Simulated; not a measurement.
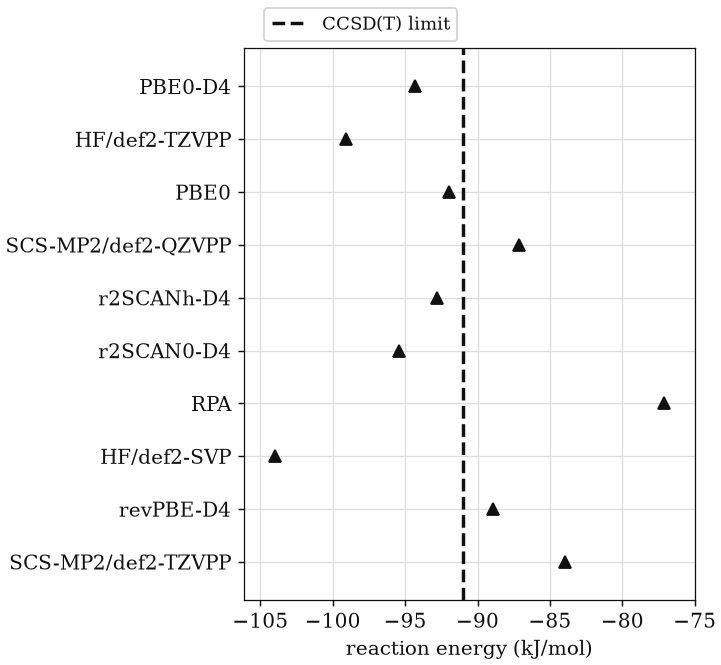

Electronic reaction energy of CdN₂H₄ ([NH2][Cd][NH2]) + CH₄S (CS) → CH₅CdNS (C[S][Cd][NH2]) + NH₃ (N) (SMILES in brackets) at several levels (functionals in def2-TZVPP unless a basis is named), isolated molecules at PBE0-D4 triple-zeta geometries, minima by their frequencies, no zero-point or thermal terms. The line is frozen-core CCSD(T) at the basis limit (MP2 extrapolated from triple and quadruple zeta, plus CCSD(T) less MP2 in a smaller set). RPA holds a correlation term that converges slowly with the basis, so part of the distance to the limit is basis error. No dispersion term is added to PBE0. The distance of SCS-MP2/def2-QZVPP, HF/def2-SVP and SCS-MP2/def2-TZVPP to the limit includes basis error. Core potentials past Kr. The limit lies 6.3 kJ/mol from CCSD(T)/def2-TZVPP, so the line itself is uncertain by a part of that.

Which level comes closest to the line (CCSD(T) limit), and which misses most?

Answer. Closest PBE0 (−92.0 kJ/mol), against −91.0 kJ/mol; farthest RPA (−77.1 kJ/mol).

What do zero-point energy and temperature add?

Answer. Zero-point change 6.3 kJ/mol; at 298.15 K and 1 bar the CCSD(T) limit plus thermal terms gives an enthalpy of reaction of −82.2 and a free energy of −81.8 kJ/mol (harmonic PBE0-D4 modes, ideal gas).

Note: outer-core shells are correlated without core-valence functions, which makes the correlated values less sure; one conformer of each flexible molecule.
